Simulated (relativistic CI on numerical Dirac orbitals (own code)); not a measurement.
```
atom Ce  Z=58  charge=3  electrons=55
nucleus A=140  rms_radius_fm=4.8771
hamiltonian dirac-coulomb  breit=on  qed=on  c_scale=1
orbitals kli  potential=per-configuration
slater_scale 0.8
correlation none
mixing on
configurations
  [Xe] 4f
  [Ar] 3d9 4s2 4p6 4d10 4f2 5s2 5p6
end
absorption M4,5 T=80 lorentz=0.6 gauss=0.4
crystal_field Oh B40=-320 B60=540
```

Multiplet model: relativistic Dirac–Coulomb–Breit theory, one configuration a step, Slater integrals scaled by 0.8, 80 K, Voigt broadening (Lorentzian 0.6 eV, Gaussian 0.4 eV full widths), computed with a radial Dirac CI code. Dichroism is for the ground state at zero temperature, magnetised by a magnetic field of 10 T along z.

The M₄,₅ X-ray absorption spectrum that results:

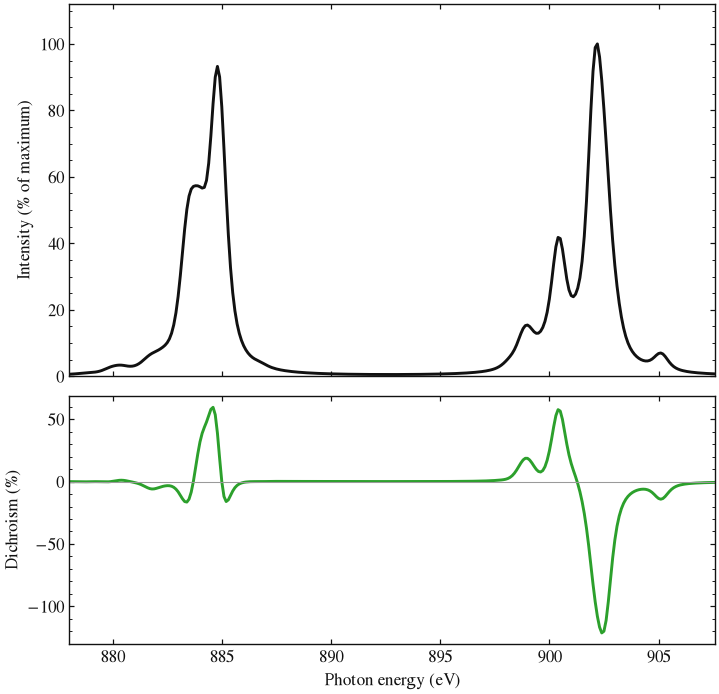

The main maxima lie at 883.8 eV (57), 884.8 eV (93), 899.0 eV (15), 900.4 eV (42), 902.2 eV (100) and 905.1 eV (7), heights in % of the largest; the centroid is at 893.4 eV. The lower edge holds 0.48 of the intensity (branching ratio, edges parted at 892 eV), and the core spin-orbit splitting of the orbitals is 19.3 eV. The ground state has S = 0.50. The circular dichroism (Δm = −1 less Δm = +1) is largest at 902.4 eV, −121 % of the isotropic maximum; its integrals over the lower and upper edge are 0.020 and −0.078 of the sum over the three polarisations. The magnetised ground state has ⟨Lz⟩ = −2.30 and ⟨Sz⟩ = 0.26.

Caveat: free-ion energies, so absolute edge positions are off by a few eV from solids.
